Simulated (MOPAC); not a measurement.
# CH5Al (AlH2Me) at PM6-DH+

What is the energy difference between two shapes of CH5Al (AlH2Me) at PM6-DH+? 

The calculation is run with MOPAC 23.2.5.

## 1. The structure to begin with

CH5Al: 7 atoms, total charge 0, spin state singlet. As SMILES, `[H][Al]([H])[CH3]`. Geometry: a GFN2-xTB relaxation, a rough one for these elements and not checked as a minimum.

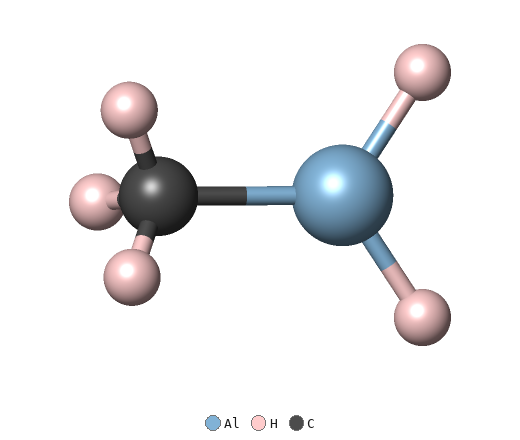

The structure, seen from a chosen angle (aluminium light blue, hydrogen pink, carbon dark grey).

## 2. The response to a field at PM6-DH+

Input file run.mop:

```
PM6-DH+ ITRY=100 STATIC DAMP=1.0 1SCF PL AUX(PRECISION=6) T=10M THREADS=1
PM6-DH+ polarizability

Al     0.532240 1     0.925980 1    -0.002840 1
H      2.079610 1     1.030730 1     0.039470 1
H     -0.157080 1     2.315610 1    -0.032820 1
C     -0.456800 1    -0.794540 1    -0.002750 1
H     -0.578610 1    -1.223840 1    -1.005100 1
H     -1.469240 1    -0.690290 1     0.408830 1
H      0.049890 1    -1.563640 1     0.595200 1
```

The run is started by

```bash
mopac run.mop
```

run.out:

```text
MOPAC v23.2.5
PM6-DH+ CALCULATION RESULTS
[...]
           Empirical Formula: C H5 Al  =     7 atoms
      MOLECULAR POINT GROUP   :   Cs
[...]
          *                 WARNING                   *
          *                                           *
[...]
          *              END OF WARNING               *
          *                                           *
[...]
     SCF FIELD WAS ACHIEVED
[...]
          FINAL HEAT OF FORMATION =         52.79011 KCAL/MOL =     220.87380 KJ/MOL
          COSMO AREA              =         94.66 SQUARE ANGSTROMS
          COSMO VOLUME            =         80.49 CUBIC ANGSTROMS
          IONIZATION POTENTIAL    =         11.169184 EV
          HOMO LUMO ENERGIES (EV) =        -11.169  1.064
          NO. OF FILLED LEVELS    =          6
          MOLECULAR WEIGHT        =         44.0320         POINT GROUP:  Cs
[...]
              NET ATOMIC CHARGES AND DIPOLE CONTRIBUTIONS
  ATOM NO.   TYPE          CHARGE      No. of ELECS.   s-Pop       p-Pop       d-Pop
    1         Al           0.408807        2.5912     1.05891     1.50127     0.03102
    2          H          -0.095592        1.0956     1.09559
    3          H          -0.095536        1.0955     1.09554
    4          C          -0.703517        4.7035     1.11277     3.59074
    5          H           0.164201        0.8358     0.83580
    6          H           0.160561        0.8394     0.83944
    7          H           0.161076        0.8389     0.83892
 DIPOLE           X         Y         Z       TOTAL
 POINT-CHG.     0.155     0.260    -0.016     0.303
 HYBRID        -0.330    -0.579    -0.007     0.667
 SUM           -0.175    -0.319    -0.023     0.365
[...]
          CARTESIAN COORDINATES
    NO.       ATOM         X         Y         Z
     1        Al        0.6670   -0.0000   -0.0008
     2         H        1.5289   -1.2901    0.0049
     3         H        1.5284    1.2904    0.0049
     4         C       -1.3175    0.0001    0.0003
     5         H       -1.7509   -0.0800   -1.0045
     6         H       -1.7314    0.9180    0.4380
     7         H       -1.7315   -0.8388    0.5752
 ITERATION   1 PLS= 0.100E+01 0.000E+00 ENERGY     2242.898343 DELTAE 2142.8983435
 ITERATION   2 PLS= 0.753E+00 0.000E+00 ENERGY       60.756474 DELTAE-2182.1418699
 ITERATION   3 PLS= 0.271E-01 0.000E+00 ENERGY       53.912980 DELTAE   -6.8434934
 ITERATION   4 PLS= 0.134E-01 0.000E+00 ENERGY       52.624620 DELTAE   -1.2883598
[...]
 * JOB ENDED NORMALLY *
[...]
```

Run time: 0.32 s. Hardware: 1 thread of Intel Xeon Platinum 8488C (Sapphire Rapids), shared host.

## 3. The distorted shape

Input file job.mop:

```
PM6-DH+ PL 1SCF ITRY=100 STATIC DAMP=1.0 AUX(PRECISION=6) T=10M THREADS=1
CH5Al polarizability

Al     0.500151 +1     0.898519 +1     0.009297 +1
H      2.074263 +1     1.019228 +1     0.062225 +1
H     -0.083923 +1     2.307291 +1    -0.085738 +1
C     -0.487860 +1    -0.803150 +1    -0.024077 +1
H     -0.542535 +1    -1.216231 +1    -1.070596 +1
H     -1.531504 +1    -0.646467 +1     0.385747 +1
H      0.028578 +1    -1.559131 +1     0.652280 +1
```

The run is started by

```bash
mopac job.mop
```

job.out:

```text
MOPAC v23.2.5
PM6-DH+ CALCULATION RESULTS
[...]
           Empirical Formula: C H5 Al  =     7 atoms
      MOLECULAR POINT GROUP   :   C1
[...]
          *                 WARNING                   *
          *                                           *
[...]
          *              END OF WARNING               *
          *                                           *
[...]
     SCF FIELD WAS ACHIEVED
[...]
          FINAL HEAT OF FORMATION =         55.21089 KCAL/MOL =     231.00237 KJ/MOL
          COSMO AREA              =         94.60 SQUARE ANGSTROMS
          COSMO VOLUME            =         80.66 CUBIC ANGSTROMS
          IONIZATION POTENTIAL    =         11.000505 EV
          HOMO LUMO ENERGIES (EV) =        -11.001  1.081
          NO. OF FILLED LEVELS    =          6
          MOLECULAR WEIGHT        =         44.0320         POINT GROUP:  C1
[...]
              NET ATOMIC CHARGES AND DIPOLE CONTRIBUTIONS
  ATOM NO.   TYPE          CHARGE      No. of ELECS.   s-Pop       p-Pop       d-Pop
    1         Al           0.397484        2.6025     1.05676     1.51430     0.03146
    2          H          -0.105722        1.1057     1.10572
    3          H          -0.096423        1.0964     1.09642
    4          C          -0.688585        4.6886     1.12425     3.56433
    5          H           0.167983        0.8320     0.83202
    6          H           0.161801        0.8382     0.83820
    7          H           0.163462        0.8365     0.83654
 DIPOLE           X         Y         Z       TOTAL
 POINT-CHG.    -0.052     0.078     0.054     0.108
 HYBRID        -0.307    -0.489     0.071     0.582
 SUM           -0.359    -0.411     0.125     0.560
[...]
          CARTESIAN COORDINATES
    NO.       ATOM         X         Y         Z
     1        Al        0.6570    0.0034    0.0034
     2         H        1.5552   -1.2956   -0.0270
     3         H        1.5781    1.2219   -0.0355
     4         C       -1.3109   -0.0004   -0.0056
     5         H       -1.7083   -0.1033   -1.0545
     6         H       -1.6965    0.9554    0.4629
     7         H       -1.6951   -0.8640    0.6287
 ITERATION   1 PLS= 0.100E+01 0.000E+00 ENERGY     2217.414088 DELTAE 2117.4140877
 ITERATION   2 PLS= 0.759E+00 0.000E+00 ENERGY       63.296096 DELTAE-2154.1179917
 ITERATION   3 PLS= 0.294E-01 0.000E+00 ENERGY       56.398786 DELTAE   -6.8973105
 ITERATION   4 PLS= 0.147E-01 0.000E+00 ENERGY       55.006587 DELTAE   -1.3921981
[...]
 * JOB ENDED NORMALLY *
[...]
```

Wall time 0.4 s (1 thread of Intel Xeon Platinum 8488C (Sapphire Rapids), shared host).

## 4. Outcome

At PM6-DH+:

| quantity | value |
| --- | --- |
| first shape: dipole moment | 0.37 D |
| first shape: HOMO energy | -11.17 eV |
| first shape: LUMO energy | 1.06 eV |
| first shape: HOMO–LUMO gap | 12.23 eV |
| first shape: heat of formation | 52.8 kcal/mol |
| distorted shape: dipole moment | 0.56 D |
| distorted shape: HOMO energy | -11.00 eV |
| distorted shape: LUMO energy | 1.08 eV |
| distorted shape: HOMO–LUMO gap | 12.08 eV |
| distorted shape: heat of formation | 55.2 kcal/mol |
| energy change with the atoms displaced | 0.105 eV |

**Reading.** With the atoms displaced the energy rises by 0.10 eV (2.4 kcal/mol). The first shape isn't relaxed at this level, so the change isn't measured from a minimum.
